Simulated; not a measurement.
# Structure of SnSe

SnSe, cubic, space group F4̄3m (No. 216), with a = 6.778 Å. This is the relaxed structure, by PBE.

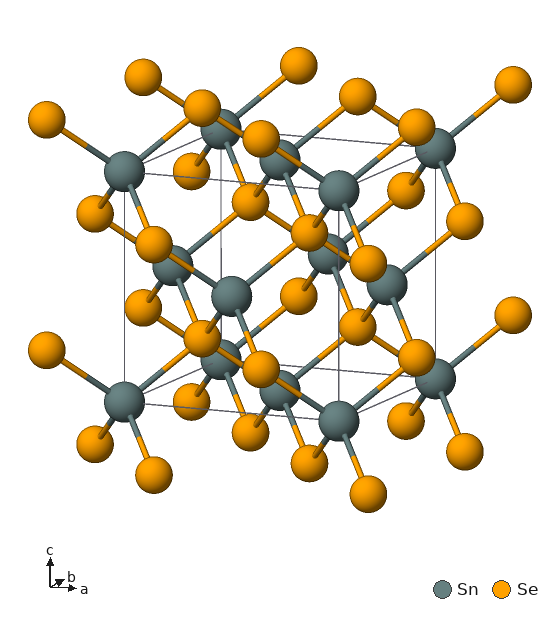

Thin lines mark the conventional cell. Atoms beyond the cell are drawn where they complete the neighbours of those inside.

**By how many Se atoms is Sn surrounded, and in which shape?** Four Se, at the corners of a regular tetrahedron, 2.94 Å away.

**And seen from Se: to which atoms is it bound?** To four Sn.

**Which formula do these two numbers give?** Each Sn has 4 bonds to Se and each Se has 4 to Sn, so there is 4/4 = 1 Se for each Sn: SnSe.

The structure was constructed for the calculation and doesn't come from an experiment.

Run time: 4.5 s on 2 threads of Intel Xeon 6975P-C (Granite Rapids), shared host (cell relaxation, PBE, SnSe, 2 atoms, k-mesh 10×10×10, cutoff 420 eV).
